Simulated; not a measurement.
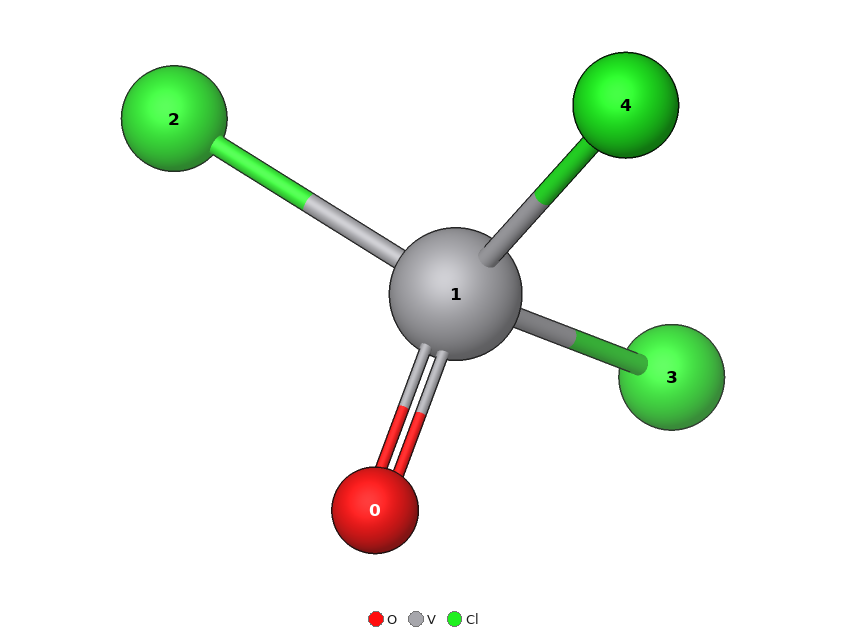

Starting geometry of the run. Atoms are numbered from 0, in the order of the input.

Input file:

```yaml
crystal:
  periodic: [false, false, false]
  atoms:
    - {symbol: O, position_ang: [0.191443, -1.415139, 0.807982]}
    - {symbol: V, position_ang: [0.020222, -0.094080, 0.037959]}
    - {symbol: Cl, position_ang: [-1.205995, 1.200285, 1.198623]}
    - {symbol: Cl, position_ang: [-0.901900, -0.525657, -1.830075]}
    - {symbol: Cl, position_ang: [1.946031, 0.760889, -0.255990]}
basis:
  gaussian: {orbitals: def2-SVP}
magnetization: {spin_polarized: true, initial_magnetization: 0}
hamiltonian: {xc: {name: PBE}}
md: {timestep: 1 fs, n_steps: 30, ensemble: nvt_langevin, temperature: 700, initial_velocities: maxwell_boltzmann, friction: 0.01, seed: 510}
```

It was started with:

```sh
dft run in.yaml --threads 4 --pin off --events-out ev --progress --plain --max-ram 10444MiB
```

Output (its end):

```
mean field -65268.92582689 eV, -2398.5887832712 hartree, gradient 1.2e-5 eV, S^2 0.000000; 0 other end points of the search recorded, 0 dependent functions left out
the calculation of the forces begins
reference -65268.92591921 eV, -2398.5887866640 hartree; 41, 41 occupied and 58, 58 virtual orbitals, 1110 factors
1110 factors; their error is unknown
mean field -65268.92582689 eV, -2398.5887832712 hartree, gradient 1.2e-5 eV, S^2 0.000000; 1 other end points of the search recorded, 0 dependent functions left out
the calculation of the forces begins
reference -65268.92591921 eV, -2398.5887866640 hartree; 41, 41 occupied and 58, 58 virtual orbitals, 1110 factors
md step    30: t =    30.00 fs  T =   580.1 K  F+E_penalty+E_count = -65268.92582689 eV  E_kin = 0.374896 eV  (26 SCF iters)
Total energy: -65268.92591921 eV, -2398.5887866640 hartree
Atom 0 at     0.383144    -1.401700     0.579425 Å, force    -0.676208    -0.471819     0.346577 eV/Å
Atom 1 at    -0.057866    -0.050452    -0.048581 Å, force     0.673471    -0.184931     0.716270 eV/Å
Atom 2 at    -1.172626     1.130196     1.375387 Å, force    -0.170007    -0.108736    -0.089539 eV/Å
Atom 3 at    -0.818360    -0.486193    -1.964827 Å, force    -0.532335    -0.055505    -0.676660 eV/Å
Atom 4 at     1.859784     0.778896    -0.268342 Å, force     0.705079     0.820992    -0.296648 eV/Å
Dipole moment:    -0.060604     0.106059    -0.098426 e Å
```

Self-consistency was reached.

Run time: a run of the calculation behind this (5 atoms in its input) took 56 s of wall time on 4 threads of Intel Xeon Platinum 8259CL. The host was shared with other jobs. The program was a development build.
